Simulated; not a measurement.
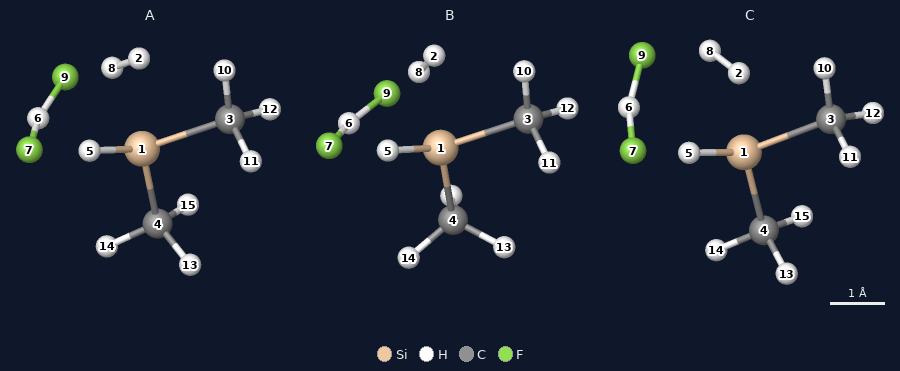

3 geometries from one constrained relaxation of C2H10F2Si, in shuffled order. Style: ball-and-stick. Shown from a free direction.

The reaction that was planned forms Si1–F7, H6–F9, H2–H8 and breaks Si1–H2, H6–F7, H8–F9 (atoms numbered from 1 in input order).

All numbers below come from RKS PBE0-D4/def2-SVP. Settings: held fixed: the distance between atoms 1 (Si) and 7 (F), the distance between atoms 6 (H) and 9 (F), the distance between atoms 2 (H) and 8 (H), the distance between atoms 1 (Si) and 2 (H), the distance between atoms 6 (H) and 7 (F), the distance between atoms 8 (H) and 9 (F), counting from 1; force threshold 0.04 eV/Å; at most 150 steps.

Question: Order the frames from highest to lowest energy.

Answer: C, A, B. They are steps 0, 6, 17, at +10.3 kcal/mol, +2.33 kcal/mol relative to the last. The largest move after the best rigid fit is that of F9, 1.15 Å. By element the largest moves are F 1.15 Å, H 1.07 Å, C 0.29 Å, Si 0.11 Å. Near-neighbour distances that change, for instance: Si1–H8 2.698 → 2.154 Å, Si1–C3 1.912 → 1.875 Å, Si1–C4 1.892 → 1.854 Å, Si1–H5 1.453 → 1.482 Å. Bond angles that change, for instance: Si1–C4–H15 111.5° → 107.7°, H13–C4–H14 107.9° → 110.9°, H13–C4–H15 107.6° → 109.7°. Among other motions, groups turn about Si1–C4 by about 40°. After 15 accepted moves (17 points after the start) the energy has fallen by 10.3 kcal/mol. The largest force component left free by the constraints goes from 0.96 to 0.022 eV/Å. The line search rejected the trial steps at points 10, 13 of the run, counted from 0. The forces were under the threshold at step 14 (counted from 0), but the run went on from there.

Run time: a run of the PBE0-D4/def2-SVP calculation behind this (15 atoms in its input) took 42 s (wall time) on 8 threads of Arm Neoverse N1. Launch command: `dft run in.yaml --threads 8 --pin off --events-out ev --progress --plain --max-ram 19148MiB`. The host was shared, and the program was a development build.
